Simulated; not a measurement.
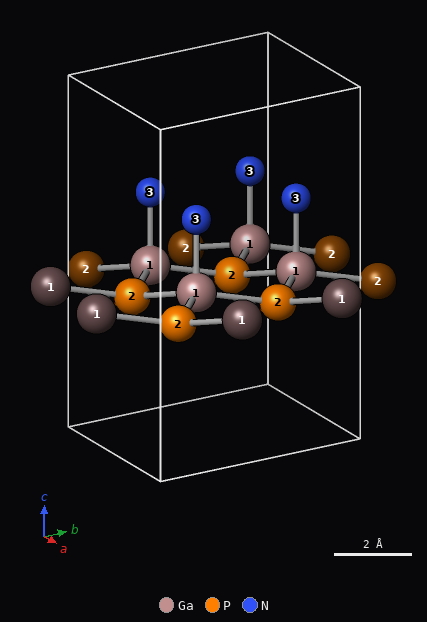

Figure 1. The structure as given in the input (ball-and-stick view of the 2 × 2 repeat of the cell, with the vacuum cut short, seen slightly off an axis; neighbours outside the cell are drawn fainter; atoms are numbered from 1 in the order of the input). Near neighbours in the crystal (not all of them lie inside the picture): Ga has 1 N at 1.94 Å and 3 P at 2.28 Å; P has 3 Ga at 2.28 Å; N has 1 Ga at 1.94 Å.

## Run report: GaPN, single-point calculation

GaPN (slab, 3 atoms in the cell), computed with DFT, PBE, dispersion d3bj, plane waves, norm-conserving potentials.

The run did not end well. Figures and captions count atoms from 1; the log counts them from 0 in places.

## Input
```yaml
crystal:
  lattice:
    - [3.8812079347, 0.0, 0.0]
    - [-1.9406039674, 3.3612246688, 0.0]
    - [0.0, 0.0, 15.8968054313]
  atoms:
    - { symbol: Ga, position: [0.3333333333, 0.6666666667, 0.2765842137] }
    - { symbol: P, position: [0.6666666667, 0.3333333333, 0.2516228822] }
    - { symbol: "N", position: [0.3333333333, 0.6666666667, 0.3985171506], spin: 3.0 }
kpoints:
  mp_grid: { grid: [9, 9, 1] }
hamiltonian:
  xc: pbe
  pseudopotentials: { kind: nc }
  dispersion: d3bj
scf:
  occupations: { method: gaussian, width: 0.05 }
output:
  forces: true
  eigenvalues: true
magnetization:
  spin_polarized: true
efield:
  axis: 3
  dipole_correction: true
  ramp_width: 0.04
accuracy: high
```

Run on 1 thread of Arm Neoverse V2, 24 GiB of memory available, shared host.

Launch command:
```bash
dft run input.yaml --threads 1 --pin off --max-ram 3072MiB --backend cpu --events-out ev --progress --plain --runs-dir out
```

## Output
```
Engine: dft, aarch64-unknown-linux-gnu
Pseudopotentials: kind: nc
Pseudopotential: Ga, nc, valence charge 13, recommended cutoff 1088.45545 eV (normal), Ga.nc.paw
Pseudopotential: P, nc, valence charge 5, recommended cutoff 598.650497 eV (normal), P.nc.paw
Pseudopotential: N, nc, valence charge 5, recommended cutoff 1240 eV (normal), N.nc.paw
Functional definition: PBE
  parameter kappa = 0.804
  parameter beta = 0.06672455060314922
  exchange = pbe_x(kappa = kappa, mu = beta*pi^2/3)
  correlation = pbe_c(beta = beta)
Crystal: 3 atoms, lattice volume = 207.384 Å³
Basis set: ecut = 1240 eV, 20527 PW (Γ), exchange–correlation on 108×108×432 points (8 copies of the dense FFT grid, shifted against one another)
Bands: 17, of which v1, the nominal top of the filled ones, is band 12 counted from 1 (11 counted from 0)
Symmetry: 6 space group operations
k-points: 12 of 81 (time reversal used)
Non-local potential: Ga, projectors of the file, l = 0: 2, l = 1: 2, l = 2: 2
Non-local potential: P, projectors of the file, l = 0: 2, l = 1: 2, l = 2: 2
Non-local potential: N, projectors of the file, l = 0: 2, l = 1: 2
Initial density: superposition of atomic densities (neutral atoms: chi_scale 0, normalization atom)
Starting moments: Σ|m| = 3 μB on 1 of 3 sites
Initial wavefunctions: pseudopotential atomic-orbital guess
Functional: x = pbe(κ = 0.804, μ = 0.2195149727645171), c = pbe(β = 0.06672455060314922)
SCF iter   1: F=—  HF=-2559.584347 eV  |F-HF|=—  |Δ(HF+E_count)|=         —  Δρ=1.81e-2 (↑1.30e-2 ↓1.81e-2)  dr2=1.28e0  dr2_m=2.12e-1  M=2.641 μB ∫|m|=2.685 μB  β_m=0.30  ethr=3.10e-3  p=-0.000 e·Å  D=-3.45e-8 V/Å  ΔV_dip=0.00 eV  dr2_dipole=2.98e-2  V_vac-E_F(+/−)=6.88/6.88 eV  ⟨swp⟩=9.0  Hψ=3047  notcnv=0
efield: sawtooth ramp at fractional position 0.8051 (placed from the atoms, in the widest stretch of the axis that holds none; the zero of the levels goes with the place), width 0.0400; the density the first Hamiltonian is built on has a dipole p = -0.000 e·Å; the dipole correction subtracts the counter field D = -3.45e-8 V/Å, which shifts the + side's vacuum level by +0.00 eV against the − side's; the planar-averaged density in the ramp window peaks in size at 9.6e-8 e/Å³
preconditioner: auto → LDOS  [metal: Δε(μ)=0.006 eV  Ē_g=13.637 eV  σ=0.050 eV  W_gap=0.06  n_scr=14 (ndim 8)  ℏωp=12.4 eV  f_vac=0.635  D(μ)=5.63/eV (n_scr^D=52)]
spin=Collinear: LDOS preconditioning applied to the charge; magnetization (m = ρ↑ − ρ↓) channel mixes plain (no charge-response kernel on spin).
SCF iter   2: F=—  HF=-2559.636405 eV  |F-HF|=—  |Δ(HF+E_count)|=   5.21e-2  Δρ=1.97e-2 (↑9.15e-3 ↓1.97e-2)  dr2=1.49e0  dr2_m=1.93e-1  M=2.297 μB ∫|m|=2.379 μB  β_m=0.30  ethr=3.10e-3  p=-0.007 e·Å  D=-5.88e-3 V/Å  ΔV_dip=0.09 eV  dr2_dipole=1.91e-1  V_vac-E_F(+/−)=6.86/6.77 eV  ⟨swp⟩=1.9  Hψ=661  notcnv=0  defer=18  κ⁻¹=1.0e0(r=1)
SCF iter   3: F=—  HF=-2559.771124 eV  |F-HF|=—  |Δ(HF+E_count)|=   1.35e-1  Δρ=2.10e-2 (↑8.99e-3 ↓2.10e-2)  dr2=2.40e0  dr2_m=1.67e-1  M=1.978 μB ∫|m|=2.142 μB  β_m=0.30  ethr=3.10e-3  p=-0.007 e·Å  D=-5.91e-3 V/Å  ΔV_dip=0.09 eV  dr2_dipole=4.31e-1  V_vac-E_F(+/−)=6.90/6.81 eV  ⟨swp⟩=1.2  Hψ=387  notcnv=0  defer=18  κ⁻¹=1.6e-2(r=2)
SCF iter   4: F=—  HF=-2559.778861 eV  |F-HF|=—  |Δ(HF+E_count)|=   7.74e-3  Δρ=2.05e-2 (↑8.10e-3 ↓2.05e-2)  dr2=3.56e0  dr2_m=1.47e-1  M=1.762 μB ∫|m|=2.001 μB  β_m=0.30  ethr=3.10e-3  p=-0.028 e·Å  D=-2.45e-2 V/Å  ΔV_dip=0.39 eV  dr2_dipole=7.53e-1  V_vac-E_F(+/−)=6.42/6.04 eV  ⟨swp⟩=3.8  Hψ=767  notcnv=0  defer=19  κ⁻¹=2.3e-3(r=3)
SCF iter   5: F=—  HF=-2559.874537 eV  |F-HF|=—  |Δ(HF+E_count)|=   9.57e-2  Δρ=1.98e-2 (↑9.69e-3 ↓1.98e-2)  dr2=4.44e0  dr2_m=1.15e-1  M=1.548 μB ∫|m|=1.927 μB  β_m=0.30  ethr=3.10e-3  p=-0.023 e·Å  D=-2.02e-2 V/Å  ΔV_dip=0.32 eV  dr2_dipole=9.87e-1  V_vac-E_F(+/−)=6.38/6.06 eV  ⟨swp⟩=1.2  Hψ=587  notcnv=0  defer=24  κ⁻¹=9.7e-4(r=4)
SCF iter   6: F=—  HF=-2559.862389 eV  |F-HF|=—  |Δ(HF+E_count)|=   1.21e-2  Δρ=1.67e-2 (↑1.09e-2 ↓1.67e-2)  dr2=3.92e0  dr2_m=6.85e-2  M=1.470 μB ∫|m|=1.922 μB  β_m=0.30  ethr=3.10e-3  p=-0.003 e·Å  D=-2.76e-3 V/Å  ΔV_dip=0.04 eV  dr2_dipole=9.84e-1  V_vac-E_F(+/−)=6.23/6.18 eV  ⟨swp⟩=2.1  Hψ=425  notcnv=0  defer=24  κ⁻¹=2.7e-4(r=5)
SCF iter   7: F=—  HF=-2559.962938 eV  |F-HF|=—  |Δ(HF+E_count)|=   1.01e-1  Δρ=1.68e-2 (↑1.17e-2 ↓1.68e-2)  dr2=4.82e0  dr2_m=4.67e-2  M=1.374 μB ∫|m|=1.879 μB  β_m=0.30  ethr=3.10e-3  p=-0.006 e·Å  D=-5.33e-3 V/Å  ΔV_dip=0.08 eV  dr2_dipole=1.17e0  V_vac-E_F(+/−)=6.26/6.18 eV  ⟨swp⟩=1.0  Hψ=463  notcnv=0  defer=24  κ⁻¹=8.8e-5(r=6)
SCF iter   8: F=—  HF=-2560.191975 eV  |F-HF|=—  |Δ(HF+E_count)|=   2.29e-1  Δρ=1.91e-2 (↑1.45e-2 ↓1.91e-2)  dr2=7.06e0  dr2_m=4.40e-2  M=1.254 μB ∫|m|=1.789 μB  β_m=0.30  ethr=3.10e-3  p=0.015 e·Å  D=1.27e-2 V/Å  ΔV_dip=-0.20 eV  dr2_dipole=1.68e0  V_vac-E_F(+/−)=5.96/6.17 eV  ⟨swp⟩=1.8  Hψ=438  notcnv=0  defer=23  κ⁻¹=2.6e-5(r=7)
SCF iter   9: F=—  HF=-2559.780115 eV  |F-HF|=—  |Δ(HF+E_count)|=   4.12e-1  Δρ=1.02e-2 (↑9.50e-3 ↓1.02e-2)  dr2=2.94e0  dr2_m=1.35e-2  M=1.298 μB ∫|m|=1.914 μB  β_m=0.30  ethr=3.10e-3  p=-0.034 e·Å  D=-3.01e-2 V/Å  ΔV_dip=0.48 eV  dr2_dipole=7.68e-1  V_vac-E_F(+/−)=6.39/5.91 eV  ⟨swp⟩=2.3  Hψ=751  notcnv=0  defer=24  κ⁻¹=1.6e-5(r=8)
SCF iter  10: F=—  HF=-2559.522880 eV  |F-HF|=—  |Δ(HF+E_count)|=   2.57e-1  Δρ=7.25e-3 (↑7.25e-3 ↓2.39e-3)  dr2=4.71e-1  dr2_m=2.95e-2  M=1.418 μB ∫|m|=2.034 μB  β_m=1.00  ethr=3.10e-3  p=-0.124 e·Å  D=-1.08e-1 V/Å  ΔV_dip=1.72 eV  dr2_dipole=1.21e-1  V_vac-E_F(+/−)=7.12/5.40 eV  ⟨swp⟩=2.9  Hψ=660  notcnv=0  defer=25  κ⁻¹=1.7e-5(r=8)
SCF iter  11: F=—  HF=-2559.517710 eV  |F-HF|=—  |Δ(HF+E_count)|=   5.17e-3  Δρ=2.63e-3 (↑2.63e-3 ↓2.03e-3)  dr2=1.23e-2  dr2_m=9.65e-3  M=1.429 μB ∫|m|=2.149 μB  β_m=1.00  ethr=2.05e-3  p=-0.168 e·Å  D=-1.46e-1 V/Å  ΔV_dip=2.33 eV  dr2_dipole=4.63e-3  V_vac-E_F(+/−)=7.31/4.98 eV  ⟨swp⟩=2.4  Hψ=626  notcnv=0  defer=22  κ⁻¹=6.0e-6(r=8)
SCF iter  12: F=—  HF=-2559.534506 eV  |F-HF|=—  |Δ(HF+E_count)|=   1.68e-2  Δρ=1.81e-3 (↑1.08e-3 ↓1.81e-3)  dr2=2.84e-2  dr2_m=1.66e-3  M=1.458 μB ∫|m|=2.213 μB  β_m=1.00  ethr=5.36e-5  p=-0.198 e·Å  D=-1.73e-1 V/Å  ΔV_dip=2.74 eV  dr2_dipole=5.51e-3  V_vac-E_F(+/−)=7.48/4.73 eV  ⟨swp⟩=3.2  Hψ=849  notcnv=0  defer=18  κ⁻¹=7.8e-6(r=8)
SCF iter  13: F=—  HF=-2559.534114 eV  |F-HF|=—  |Δ(HF+E_count)|=   3.92e-4  Δρ=1.07e-3 (↑6.41e-4 ↓1.07e-3)  dr2=1.64e-3  dr2_m=8.43e-4  M=1.398 μB ∫|m|=2.233 μB  β_m=1.20  ethr=5.36e-5  p=-0.186 e·Å  D=-1.62e-1 V/Å  ΔV_dip=2.58 eV  dr2_dipole=2.64e-4  V_vac-E_F(+/−)=7.41/4.83 eV  ⟨swp⟩=2.6  Hψ=593  notcnv=0  defer=18
Mixer restart at iter 13: flushing history
spin-set hold released at iteration 13 (site moments contracting): the magnetisation degrees of freedom join the quasi-Newton model from the next iteration; the mixer history was flushed
SCF iter  14: F=—  HF=-2559.537337 eV  |F-HF|=—  |Δ(HF+E_count)|=   3.22e-3  Δρ=1.52e-3 (↑7.91e-4 ↓1.52e-3)  dr2=5.48e-3  dr2_m=1.88e-3  M=1.310 μB ∫|m|=2.246 μB  β_m=0.65  ethr=7.14e-6  p=-0.187 e·Å  D=-1.63e-1 V/Å  ΔV_dip=2.59 eV  dr2_dipole=1.35e-3  V_vac-E_F(+/−)=7.40/4.81 eV  ⟨swp⟩=2.0  Hψ=682  notcnv=0  defer=18  recentre
density mixer auto → msr1: a metal under ldos (density of states about μ 0.79 of a free-electron gas's, 14 screened modes)
SCF iter  15: F=—  HF=-2559.534727 eV  |F-HF|=—  |Δ(HF+E_count)|=   2.61e-3  Δρ=9.91e-4 (↑5.94e-4 ↓9.91e-4)  dr2=1.96e-3  dr2_m=9.39e-4  M=1.384 μB ∫|m|=2.238 μB  β_m=0.82  ethr=7.14e-6  p=-0.187 e·Å  D=-1.63e-1 V/Å  ΔV_dip=2.59 eV  dr2_dipole=4.68e-4  V_vac-E_F(+/−)=7.42/4.82 eV  ⟨swp⟩=2.0  Hψ=597  notcnv=0  defer=18
SCF iter  16: F=—  HF=-2559.536294 eV  |F-HF|=—  |Δ(HF+E_count)|=   1.57e-3  Δρ=1.13e-3 (↑6.93e-4 ↓1.13e-3)  dr2=3.12e-3  dr2_m=1.37e-3  M=1.338 μB ∫|m|=2.244 μB  β_m=0.91  ethr=7.14e-6  p=-0.189 e·Å  D=-1.65e-1 V/Å  ΔV_dip=2.62 eV  dr2_dipole=7.77e-4  V_vac-E_F(+/−)=7.42/4.80 eV  ⟨swp⟩=2.2  Hψ=587  notcnv=0  defer=18
SCF iter  17: F=-2559.539137 eV  HF=-2559.538407 eV  |F-HF|=7.30e-4  |Δ(HF+E_count)|=   2.11e-3  Δρ=1.32e-3 (↑8.72e-4 ↓1.32e-3)  dr2=1.52e-3  dr2_m=2.03e-3  M=1.265 μB ∫|m|=2.240 μB  β_m=0.74  ethr=7.14e-6  p=-0.194 e·Å  D=-1.69e-1 V/Å  ΔV_dip=2.68 eV  dr2_dipole=3.54e-4  V_vac-E_F(+/−)=7.44/4.76 eV  ⟨swp⟩=2.1  Hψ=647  notcnv=0  defer=18
SCF iter  18: F=-2559.543945 eV  HF=-2559.542116 eV  |F-HF|=1.83e-3  |Δ(HF+E_count)|=   3.71e-3  Δρ=1.33e-3 (↑1.02e-3 ↓1.33e-3)  dr2=6.70e-4  dr2_m=2.58e-3  M=1.188 μB ∫|m|=2.248 μB  β_m=0.75  ethr=6.63e-6  p=-0.199 e·Å  D=-1.74e-1 V/Å  ΔV_dip=2.76 eV  dr2_dipole=1.35e-4  V_vac-E_F(+/−)=7.48/4.72 eV  ⟨swp⟩=2.2  Hψ=738  notcnv=0  defer=18
SCF iter  19: F=-2559.549344 eV  HF=-2559.548596 eV  |F-HF|=7.49e-4  |Δ(HF+E_count)|=   6.48e-3  Δρ=9.74e-4 (↑9.74e-4 ↓9.34e-4)  dr2=4.65e-4  dr2_m=1.71e-3  M=1.078 μB ∫|m|=2.267 μB  β_m=0.93  ethr=2.91e-6  p=-0.209 e·Å  D=-1.82e-1 V/Å  ΔV_dip=2.90 eV  dr2_dipole=1.17e-4  V_vac-E_F(+/−)=7.57/4.67 eV  ⟨swp⟩=3.1  Hψ=957  notcnv=0  defer=18
SCF iter  20: F=-2559.546978 eV  HF=-2559.546092 eV  |F-HF|=8.85e-4  |Δ(HF+E_count)|=   2.50e-3  Δρ=1.02e-3 (↑8.86e-4 ↓1.02e-3)  dr2=5.26e-4  dr2_m=1.64e-3  M=1.135 μB ∫|m|=2.260 μB  β_m=0.93  ethr=2.02e-6  p=-0.201 e·Å  D=-1.76e-1 V/Å  ΔV_dip=2.79 eV  dr2_dipole=1.27e-4  V_vac-E_F(+/−)=7.52/4.72 eV  ⟨swp⟩=3.1  Hψ=821  notcnv=0  defer=18  recentre
SCF iter  21: F=-2559.551796 eV  HF=-2559.552195 eV  |F-HF|=3.99e-4  |Δ(HF+E_count)|=   6.10e-3  Δρ=4.28e-4 (↑2.66e-4 ↓4.28e-4)  dr2=6.02e-4  dr2_m=1.66e-4  M=1.025 μB ∫|m|=2.289 μB  β_m=0.85  ethr=2.02e-6  p=-0.211 e·Å  D=-1.84e-1 V/Å  ΔV_dip=2.93 eV  dr2_dipole=1.46e-4  V_vac-E_F(+/−)=7.63/4.70 eV  ⟨swp⟩=3.1  Hψ=1043  notcnv=0  defer=18
SCF iter  22: F=-2559.551442 eV  HF=-2559.551003 eV  |F-HF|=4.38e-4  |Δ(HF+E_count)|=   1.19e-3  Δρ=8.70e-4 (↑7.10e-4 ↓8.70e-4)  dr2=4.55e-4  dr2_m=1.16e-3  M=1.033 μB ∫|m|=2.277 μB  β_m=0.92  ethr=2.02e-6  p=-0.205 e·Å  D=-1.79e-1 V/Å  ΔV_dip=2.85 eV  dr2_dipole=1.30e-4  V_vac-E_F(+/−)=7.55/4.70 eV  ⟨swp⟩=3.2  Hψ=923  notcnv=0  defer=19
```

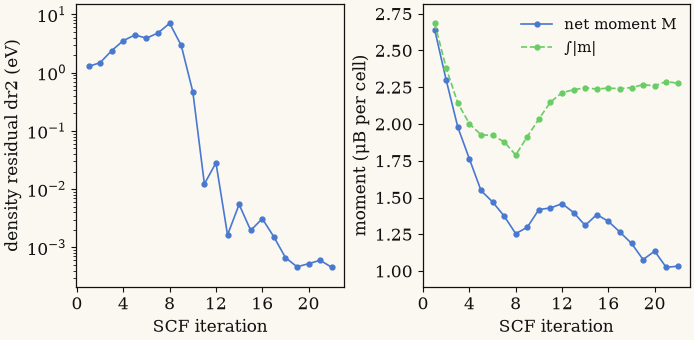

Figure 2. Convergence of the self-consistent field: density residual dr2 and magnetic moment against the SCF iteration. The run ended after 22 iterations. The net moment goes from 2.6 to 1.0 μB per cell.

```
Error: SIGTERM received: cancelled by the caller after 22 completed SCF iterations
```

## What the run reported

```csv
quantity,value
outcome,stopped at the time limit
wall time,57 s
peak memory,1.1 GiB
```

## What went wrong

Settings chosen away from the usual ones: accuracy set to high; hamiltonian.pseudopotentials set to {"kind": "nc"}; basis.ecutwfc removed. The run was cut off by its time limit, so the output is incomplete.
